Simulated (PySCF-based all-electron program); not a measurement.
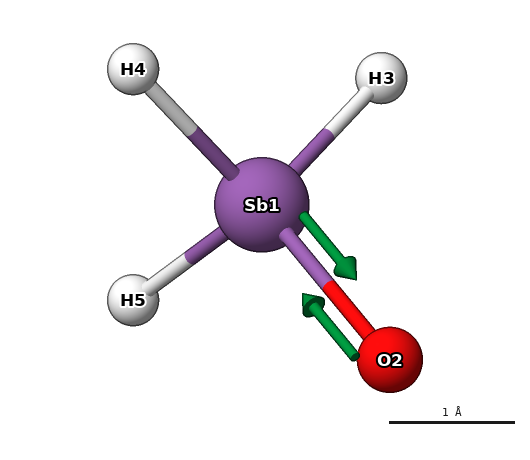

Arrows show the forces on the atoms, 0.2 Å of arrow for 1 eV/Å; forces under a tenth of the largest aren't drawn. Level of theory: r2SCAN, all-electron, scalar-relativistic (Koelling-Harmon), large uncontracted Gaussian sets (PySCF-based all-electron program).

**Which bond do the forces act along most?**

Sb1–O2, now 2.002 Å: the forces pull its atoms together, so a first step downhill shortens it.

List the force components in the frame of the picture (x right, y up, z towards the viewer), in eV/Å.

```csv
atom,Fx,Fy,Fz
Sb1,2.15,−2.61,2.50
O2,−2.13,2.58,−2.48
H3,−0.06,−0.01,0.01
H4,0.02,−0.02,−0.06
H5,0.02,0.06,0.02
```
